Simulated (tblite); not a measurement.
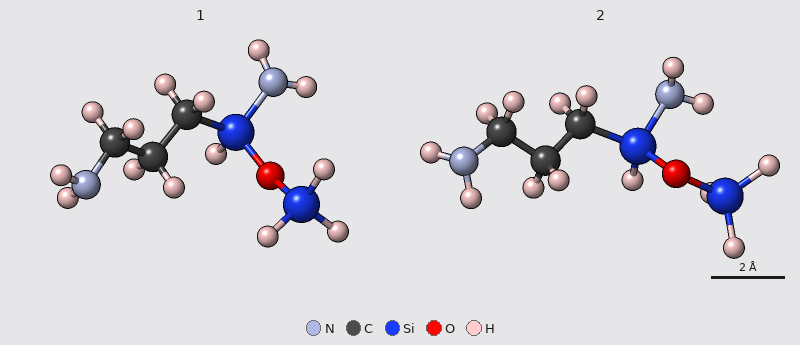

Two geometries of C₃H₁₄N₂OSi₂, drawn at one scale. One is the start of a relaxation, the other its converged end. The picture is a ball-and-stick view, seen at a tilt.

All numbers below come from GFN2-xTB geometry optimisation, gas phase (tblite). 

Which geometry has the lower energy?

Answer. Structure 1 is the relaxed one. Over 172 geometry steps the energy falls by 1.577 eV. The largest move after the best rigid fit is that of an H atom, 2.18 Å. By element the largest moves are H 2.18 Å, O 1.34 Å, Si 0.99 Å, N 0.88 Å, C 0.51 Å. Among the contacts that change: Si–Si 2.763 → 3.161 Å, O–Si 1.737 → 1.617 Å, O–Si 1.704 → 1.623 Å, N–Si 1.802 → 1.724 Å. Bond angles that change, for instance: Si–O–Si 106.8° → 154.6°, N–Si–H 105.0° → 117.2°, Si–N–H 109.6° → 119.3°. Among other motions, groups turn about O–Si by about 145°, O–Si by about 140°, C–N by about 50°. Cost: 1.7 s on 1 thread of Arm Neoverse V1, on a shared host.
